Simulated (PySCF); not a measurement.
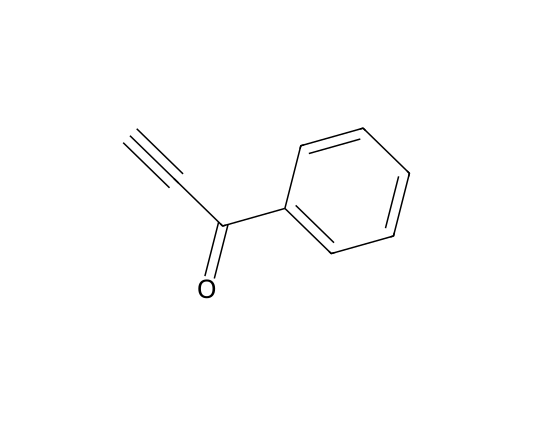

2D structure.

Question: Transcribe the drawing into SMILES.

Answer: C#CC(=O)c1ccccc1

Question: What is the molecular formula?

Answer: C9H6O.

More results for the same structure follow; atom numbers are the same in all pictures, views and colours differ. The geometry was computed by an optimisation with PBE0-D3(BJ)/def2-SVP. No frequency run is at hand to confirm it as a minimum.

### Geometry

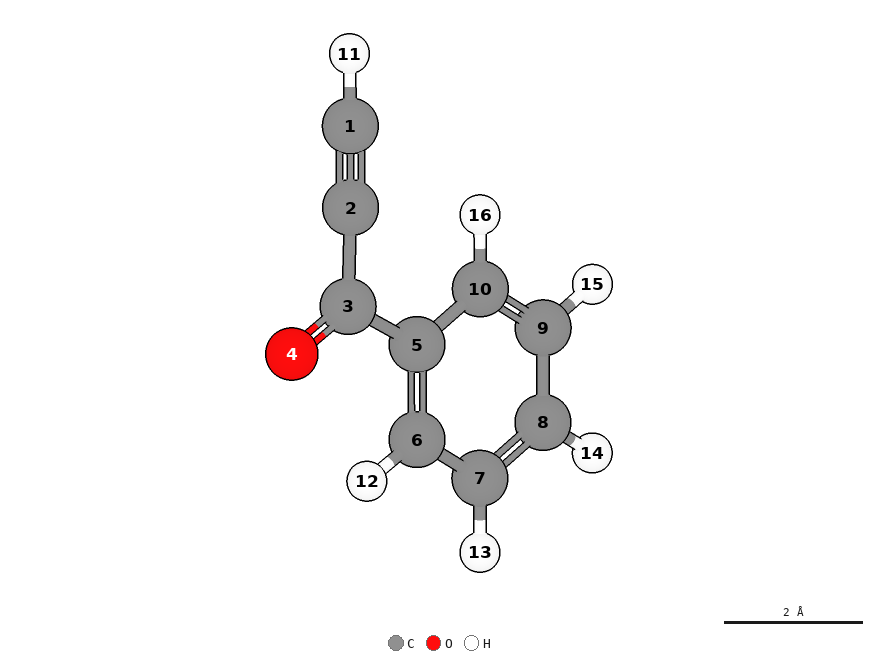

The atoms are numbered. No frequency run is at hand to confirm it as a minimum.

Question: How are the neighbours of atom 2 arranged?

Answer: C2 has 2 neighbours (C1 at 1.21, C3 at 1.46 Å); the arrangement is linear.

Question: Describe the coordination of atom 9.

Answer: C9 has 3 neighbours (C8 at 1.39, C10 at 1.39, H15 at 1.09 Å); the arrangement is trigonal planar.

Question: How are the neighbours of atom 1 arranged?

Answer: C1 has 2 neighbours (C2 at 1.21, H11 at 1.08 Å); the arrangement is linear.

Question: Describe the coordination of atom 7.

Answer: C7 has 3 neighbours (C6 at 1.39, C8 at 1.40, H13 at 1.09 Å); the arrangement is trigonal planar.

Question: What is the dihedral angle C6–C5–C10–C9?

Answer: 0° in size, that is syn (eclipsed).

### Dipole moment

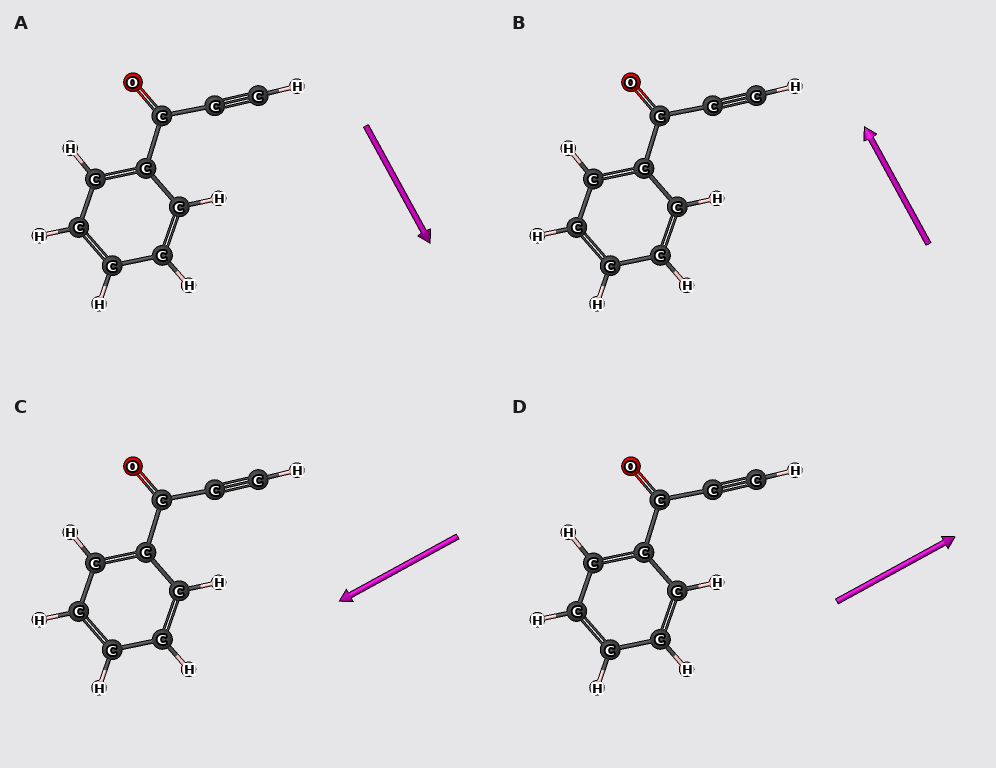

The same molecule four times, each with an arrow. No frequency run is at hand to confirm it as a minimum. Level of theory: PBE0/pcSseg-1 in water (IEF-PCM) (PySCF 2.14.0).

Question: Which arrow points along the dipole moment, from the negative to the positive end?

Answer: A. The dipole moment is 4.65 D.

### Charges

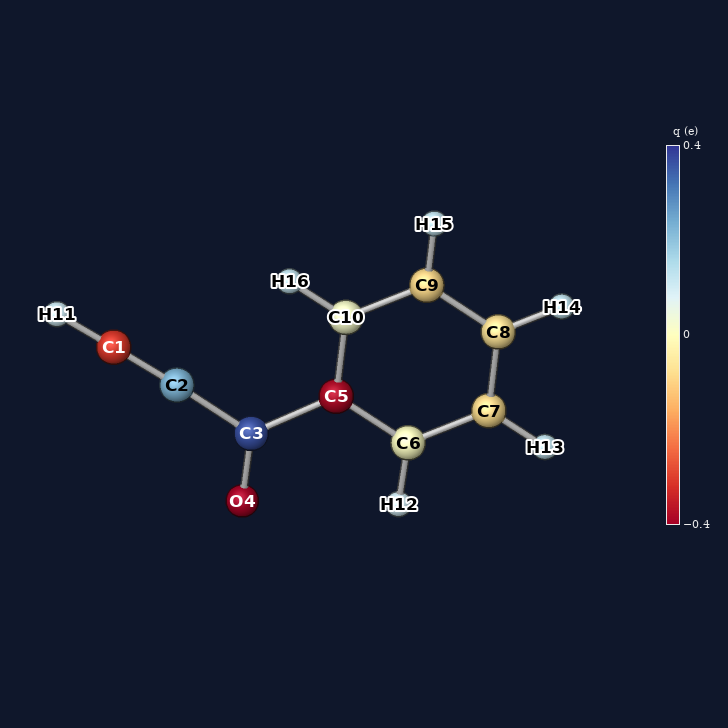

Atoms are coloured by their Mulliken charges. No frequency run is at hand to confirm it as a minimum. Method: PBE0/pcSseg-1 in acetonitrile (IEF-PCM) (PySCF 2.14.0).

Give the Mulliken charges atom by atom.

```json
{"atom": "C1", "value (e)": "−0.31"}
{"atom": "C2", "value (e)": "0.22"}
{"atom": "C3", "value (e)": "0.36"}
{"atom": "O4", "value (e)": "−0.39"}
{"atom": "C5", "value (e)": "−0.38"}
{"atom": "C6", "value (e)": "0.01"}
{"atom": "C7", "value (e)": "−0.08"}
{"atom": "C8", "value (e)": "−0.07"}
{"atom": "C9", "value (e)": "−0.09"}
{"atom": "C10", "value (e)": "0.02"}
{"atom": "H11", "value (e)": "0.11"}
{"atom": "H12", "value (e)": "0.10"}
{"atom": "H13", "value (e)": "0.12"}
{"atom": "H14", "value (e)": "0.12"}
{"atom": "H15", "value (e)": "0.12"}
{"atom": "H16", "value (e)": "0.12"}
```

### Ring current

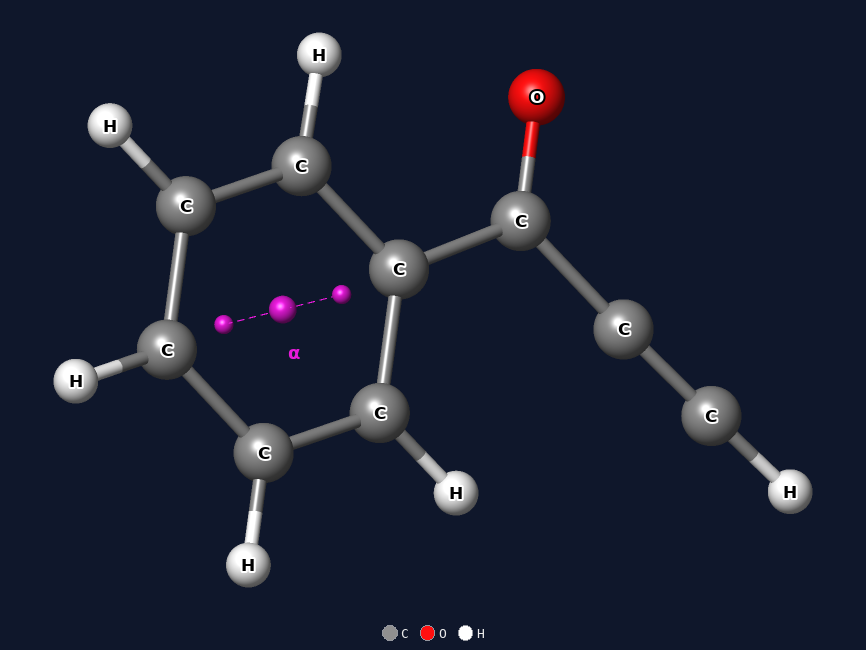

The small points mark where nucleus-independent chemical shifts (NICS) were computed: at the centre of each lettered ring and 1 Å above and below it. No frequency run is at hand to confirm it as a minimum. Level of theory: GIAO PBE0/pcSseg-1 NMR shielding, non-relativistic, IEF-PCM acetonitrile (PySCF 2.14.0).

Give NICS(0), NICS(1) and the out-of-plane component NICS(1)zz for each ring (means of the two sides).

| ring | members | NICS(0) | NICS(1) | NICS(1)zz |
| --- | --- | --- | --- | --- |
| α | C6 | −8.0 | −11.2 | −27.3 |

Values in ppm.

Question: What do the values say about the ring currents?

Answer: Ring α: diatropic, as in an aromatic ring. NICS is one index among several.

Mulliken values depend strongly on the basis set and can even reverse the polarity of a bond.

Wall-clock times with 16 atoms in the input: PBE0/pcSseg-1 NMR shielding (2 runs), 49 to 53 s each; PBE0-D3(BJ)/def2-SVP geometry optimisation, 2 min. They ran on one thread (processor not recorded). This isn't a like-for-like benchmark.
